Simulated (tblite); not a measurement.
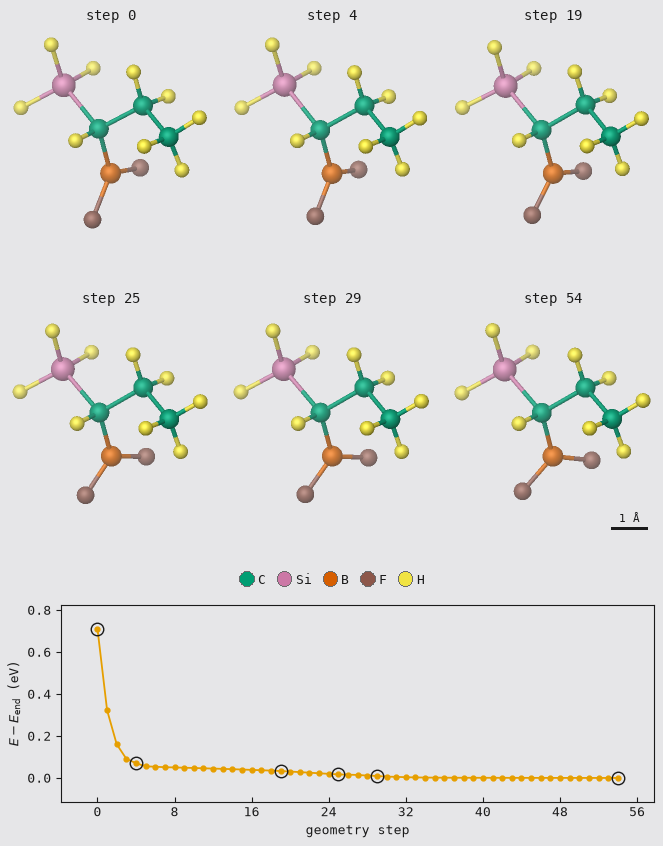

Frames of a relaxation of C3H9BF2Si, marked on the history of the run. Style: ball-and-stick. Shown from a free direction.

Theory: GFN2-xTB geometry optimisation, gas phase (tblite 0.8.0). 

Question: What happens along the run?

Answer: An F atom moves most after the best rigid fit: 0.68 Å. Largest moves by element: F 0.68 Å, H 0.10 Å, C 0.06 Å, Si 0.05 Å, B 0.05 Å. Near-neighbour distances that change, for instance: B–F 1.453 → 1.325 Å, B–C 1.605 → 1.555 Å, C–Si 1.882 → 1.927 Å, C–H 1.121 → 1.092 Å. Bond angles that change, for instance: F–B–F 120.0° → 113.1°, C–Si–H 109.4° → 105.7°, C–B–F 119.4° → 122.8°. Among other motions, groups turn about B–C by about 30°. The energy falls by 0.711 eV in 54 geometry steps. From step 0 to 4: F atoms move most (0.13 Å), energy −0.641 eV. From step 4 to 19: an F atom moves most (0.17 Å), energy −0.037 eV. From step 19 to 25: an F atom moves most (0.20 Å), energy −0.016 eV. From step 25 to 29: F atoms move most (0.06 Å), energy −0.007 eV. From step 29 to 54: an F atom moves most (0.20 Å), energy −0.010 eV.

```csv
step,"E − E(0), eV"
0,0.0000
1,-0.3889
2,-0.5512
3,-0.6203
4,-0.6410
5,-0.6562
6,-0.6579
7,-0.6604
8,-0.6613
9,-0.6627
10,-0.6640
12,-0.6668
15,-0.6713
17,-0.6747
19,-0.6785
22,-0.6865
24,-0.6919
26,-0.6960
29,-0.7019
31,-0.7063
33,-0.7089
35,-0.7100
38,-0.7106
40,-0.7107
42,-0.7109
45,-0.7111
47,-0.7112
49,-0.7113
52,-0.7114
54,-0.7115
```

Cost: the GFN2-xTB geometry optimisation behind this (16 atoms in its input) took 0.31 s of wall time on one thread of Arm Neoverse V2, with a peak memory of 0.18 GiB. The host was shared with other jobs.
